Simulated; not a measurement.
**Geometry relaxation of W₁₆C (part 3 of 3)**

W₁₆C (defect cell, 17 atoms in the cell); DFT PBE, scalar-relativistic, plane waves, PAW, PAW set soft_1, no spin polarisation; cutoff 420 eV, 3×3×3 k-mesh, Gaussian smearing of 0.05 eV. It belongs to a series of runs on one base structure; here: end point A relaxed.

Geometry of the input (Å; fractional positions):
```
6.3200  0.0000  0.0000
0.0000  6.3200  0.0000
0.0000  0.0000  6.3200
W  0.0000  0.0000  0.0000
W  0.5000  0.0000  0.0000
W  0.0000  0.5000  0.0000
W  0.0000  0.0000  0.5000
W  0.2500  0.2500  0.2500
W  0.5000  0.5000  0.0000
W  0.5000  0.0000  0.5000
W  0.7500  0.2500  0.2500
W  0.0000  0.5000  0.5000
W  0.2500  0.7500  0.2500
W  0.2500  0.2500  0.7500
W  0.5000  0.5000  0.5000
W  0.7500  0.7500  0.2500
W  0.7500  0.2500  0.7500
W  0.2500  0.7500  0.7500
W  0.7500  0.7500  0.7500
C  0.8743  0.2383  0.5066
```

**Trajectory as extended XYZ, continued**
```
17
Lattice="6.3200 0.0000 0.0000 0.0000 6.3200 0.0000 0.0000 0.0000 6.3200" Properties=species:S:1:pos:R:3:forces:R:3 step=4 energy=-166421.34377
W     0.0380   -0.0341    0.0003    0.5321  -0.4394   0.0240
W     3.1143   -0.0222    0.0042   -0.5614  -0.4413   0.0124
W     0.0450    3.1966   -0.0025    0.6515   0.5548   0.0455
W     0.0198   -0.1979    3.1526    0.7554   1.2517   0.0789
W     1.5862    1.5744    1.6066    0.3175   0.0615  -0.4585
W     3.1068    3.2028    0.0043   -0.6711   0.4812   0.0130
W     3.2348    0.0678    3.1630   -0.1712  -0.3531   0.0110
W     4.7448    1.6078    1.2999    0.2316  -0.2343   2.0099
W    -0.0236    3.2846    3.1496    0.7859  -1.1598   0.1304
W     1.6328    4.7339    1.5971    0.3314  -0.1005  -0.5261
W     1.5758    1.5745    4.7074    0.3912   0.0536   0.4961
W     3.1966    3.1181    3.1630   -0.2854   0.4464  -0.0135
W     4.7477    4.7425    1.5654   -0.3132  -0.1398  -0.4355
W     4.7316    1.6065    5.0563    0.3379  -0.2058  -2.2999
W     1.6315    4.7333    4.7155    0.3417  -0.0807   0.5334
W     4.7486    4.7391    4.7581   -0.2674  -0.1158   0.3949
C     5.3150    1.4984    3.1811   -2.4065   0.4211  -0.0161
17
Lattice="6.3200 0.0000 0.0000 0.0000 6.3200 0.0000 0.0000 0.0000 6.3200" Properties=species:S:1:pos:R:3:forces:R:3 step=5 energy=-166422.00700
W     0.0621   -0.0385    0.0005    0.5164  -0.4874   0.0279
W     3.1272   -0.0420    0.0034   -0.4721  -0.4385   0.0184
W     0.0705    3.1988   -0.0026    0.5987   0.6376   0.0578
W     0.0174   -0.1339    3.1576    0.8027   1.5289   0.0567
W     1.6107    1.5751    1.5979    0.0978   0.0389  -0.4850
W     3.1183    3.2203    0.0033   -0.5779   0.4031   0.0176
W     3.2503    0.0638    3.1628   -0.0770  -0.4714   0.0038
W     4.7508    1.6058    1.2681    0.4376  -0.3208   1.9477
W    -0.0168    3.2246    3.1545    0.8457  -1.3717   0.0929
W     1.6203    4.7367    1.6116    0.3544  -0.0521  -0.4422
W     1.6033    1.5753    4.7197    0.1861   0.0362   0.5258
W     3.2080    3.1216    3.1626   -0.0082   0.3903   0.0051
W     4.7719    4.7385    1.5762   -0.3948  -0.0852  -0.4574
W     4.7434    1.6041    5.0805    0.5146  -0.3016  -2.3678
W     1.6219    4.7368    4.7041    0.3163  -0.0567   0.4963
W     4.7711    4.7352    4.7510   -0.3532  -0.0395   0.3736
C     5.1153    1.5043    3.1705   -2.7871   0.5900   0.1288
17
Lattice="6.3200 0.0000 0.0000 0.0000 6.3200 0.0000 0.0000 0.0000 6.3200" Properties=species:S:1:pos:R:3:forces:R:3 step=6 energy=-166422.70730
W     0.0860   -0.0556    0.0015    0.2040  -0.1536   0.0195
W     3.1274   -0.0581    0.0029   -0.0348  -0.1858   0.0085
W     0.0935    3.2144   -0.0008    0.2147   0.2357   0.0482
W     0.0366   -0.0478    3.1614    0.2722   0.6911   0.0140
W     1.6294    1.5770    1.5748   -0.1560  -0.0176  -0.1268
W     3.1183    3.2289    0.0027    0.0000   0.1272   0.0084
W     3.2521    0.0468    3.1626   -0.2124  -0.4306   0.0018
W     4.7618    1.5964    1.2633    0.3295  -0.2188   0.9551
W     0.0143    3.1546    3.1595    0.2289  -0.5006   0.0338
W     1.6231    4.7378    1.6110    0.1027  -0.0110  -0.1499
W     1.6260    1.5773    4.7465   -0.1009  -0.0238   0.1626
W     3.2111    3.1347    3.1625    0.2063   0.1407   0.0036
W     4.7813    4.7338    1.5767   -0.1207   0.0096  -0.2651
W     4.7598    1.5954    5.0731    0.3456  -0.2144  -1.2778
W     1.6248    4.7383    4.7092    0.0694  -0.0178   0.1818
W     4.7803    4.7320    4.7508   -0.0931   0.0404   0.2116
C     4.9198    1.5204    3.1642   -1.2555   0.5295   0.1706
17
Lattice="6.3200 0.0000 0.0000 0.0000 6.3200 0.0000 0.0000 0.0000 6.3200" Properties=species:S:1:pos:R:3:forces:R:3 step=7 energy=-166422.88512
W     0.1105   -0.0646    0.0031   -0.0419  -0.0198  -0.0172
W     3.1432   -0.0695    0.0024    0.0588   0.0753  -0.0123
W     0.1081    3.2180    0.0039   -0.0060   0.0188  -0.0196
W     0.0304    0.0125    3.1621    0.0637  -0.0544   0.0170
W     1.6260    1.5776    1.5672    0.0111  -0.0418   0.0294
W     3.1467    3.2195    0.0030   -0.0154  -0.0186  -0.0094
W     3.2181    0.0103    3.1617    0.0046  -0.0206   0.0220
W     4.7860    1.5760    1.2761   -0.0176  -0.0180  -0.2001
W     0.0270    3.1398    3.1624    0.0700   0.0296   0.0085
W     1.6266    4.7331    1.6078    0.0054   0.0532   0.0312
W     1.6266    1.5778    4.7611    0.0007  -0.0468  -0.0724
W     3.2166    3.1403    3.1622    0.0511   0.0155   0.0106
W     4.7901    4.7372    1.5711   -0.0673  -0.0225  -0.0678
W     4.7869    1.5782    5.0451   -0.0254  -0.0499   0.1999
W     1.6262    4.7328    4.7193    0.0127   0.0580  -0.0501
W     4.7905    4.7381    4.7540   -0.0733  -0.0312   0.0696
C     4.7861    1.5692    3.1597   -0.0311   0.0734   0.0608
17
Lattice="6.3200 0.0000 0.0000 0.0000 6.3200 0.0000 0.0000 0.0000 6.3200" Properties=species:S:1:pos:R:3:forces:R:3 step=8 energy=-166422.88770
W     0.1086   -0.0671    0.0022    0.0062  -0.0021   0.0076
W     3.1431   -0.0657    0.0023    0.0020  -0.0213   0.0081
W     0.1087    3.2183    0.0021    0.0097   0.0057   0.0035
W     0.0302    0.0093    3.1625    0.0175   0.0107  -0.0032
W     1.6264    1.5752    1.5684   -0.0052   0.0089  -0.0138
W     3.1420    3.2172    0.0023    0.0196   0.0155   0.0037
W     3.2218    0.0105    3.1624   -0.0144  -0.0028  -0.0032
W     4.7872    1.5764    1.2753   -0.0110  -0.0068  -0.0093
W     0.0320    3.1414    3.1624   -0.0091  -0.0060   0.0002
W     1.6267    4.7363    1.6082   -0.0119  -0.0121  -0.0034
W     1.6262    1.5752    4.7553   -0.0034   0.0109   0.0286
W     3.2215    3.1413    3.1624   -0.0044  -0.0061  -0.0007
W     4.7855    4.7356    1.5668    0.0111  -0.0009   0.0159
W     4.7867    1.5753    5.0513   -0.0045   0.0106  -0.0066
W     1.6269    4.7365    4.7165   -0.0154  -0.0166   0.0018
W     4.7854    4.7350    4.7580    0.0125   0.0067  -0.0171
C     4.7868    1.5755    3.1635    0.0006   0.0057  -0.0120
17
Lattice="6.3200 0.0000 0.0000 0.0000 6.3200 0.0000 0.0000 0.0000 6.3200" Properties=species:S:1:pos:R:3:forces:R:3 step=9 energy=-166422.88770
W     0.1086   -0.0671    0.0022    0.0062  -0.0021   0.0076
W     3.1431   -0.0657    0.0023    0.0020  -0.0213   0.0081
W     0.1087    3.2183    0.0021    0.0097   0.0057   0.0035
W     0.0302    0.0093    3.1625    0.0175   0.0107  -0.0032
W     1.6264    1.5752    1.5684   -0.0052   0.0089  -0.0138
W     3.1420    3.2172    0.0023    0.0196   0.0155   0.0037
W     3.2218    0.0105    3.1624   -0.0144  -0.0027  -0.0032
W     4.7872    1.5764    1.2753   -0.0110  -0.0068  -0.0093
W     0.0320    3.1414    3.1624   -0.0091  -0.0060   0.0002
W     1.6267    4.7363    1.6082   -0.0119  -0.0121  -0.0034
W     1.6262    1.5752    4.7553   -0.0034   0.0109   0.0286
W     3.2215    3.1413    3.1624   -0.0044  -0.0061  -0.0007
W     4.7855    4.7356    1.5668    0.0111  -0.0009   0.0159
W     4.7867    1.5753    5.0513   -0.0045   0.0106  -0.0066
W     1.6269    4.7365    4.7165   -0.0154  -0.0166   0.0018
W     4.7854    4.7350    4.7580    0.0125   0.0067  -0.0171
C     4.7868    1.5755    3.1635    0.0006   0.0057  -0.0120
```

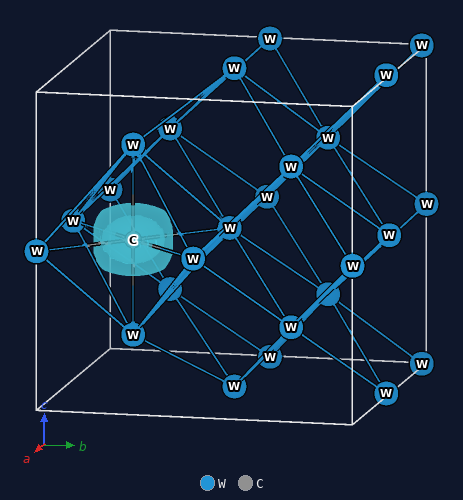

Figure 1. Isosurface of the electron localisation function at 0.7 (cyan), seen slightly off an axis. Only the valence region is drawn (cores and ρ < 0.01 e/Å³ removed). Sticks mark near contacts. The outline is the calculation cell. Values along some short contacts: W–C (1.89 Å): the ELF is about 0.40 at the midpoint. W–W (2.54 Å): the ELF is about 0.25 at the midpoint (no localised pair between them). The fields are those of the smooth PAW valence density.

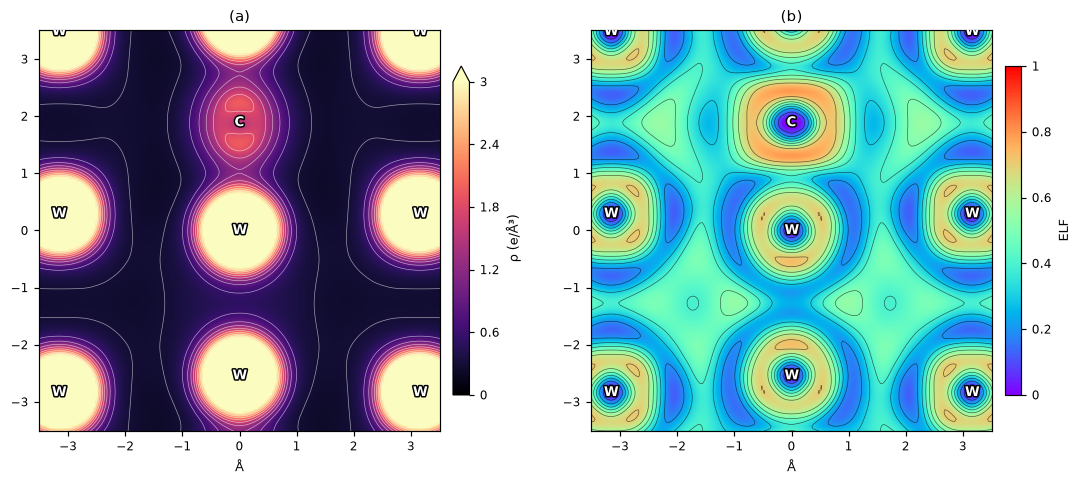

Figure 2. (a) valence charge density (pseudo); (b) electron localisation function on the (100) plane of the calculation cell. The section cuts through W and C sites. W–C (1.89 Å): ρ is about 1.3 e/Å³ halfway; the ELF is about 0.40 at the midpoint. W–W (2.54 Å): the density is about 0.51 e/Å³ at the midpoint; the ELF is about 0.25 at the midpoint (no shared electron pair). Away from the nuclei the density in this plane falls to 0.24 e/Å³ at its lowest. 5. The strong features right at W lie inside the PAW spheres (semicore, d or f shells) and say nothing about bonding.

**Key numbers**

| quantity | value |
| --- | --- |
| outcome | converged |
| electrons treated | 228 |
| free energy | −166422.8877 eV |
| Fermi energy | 22.987 eV |
| final volume | 252.44 Å³ |
| largest force (length of the vector) at the end | 0.031 eV/Å |
| hardware | 4 threads of INTEL XEON PLATINUM @ 2.10GHz (Emerald Rapids), 24 GiB of memory available, shared host |
| wall time | 65 s (CPU time 4.2 min) |
| peak memory | 1.4 GiB |

**Remarks**

Spin–orbit coupling is left out, which matters for W.
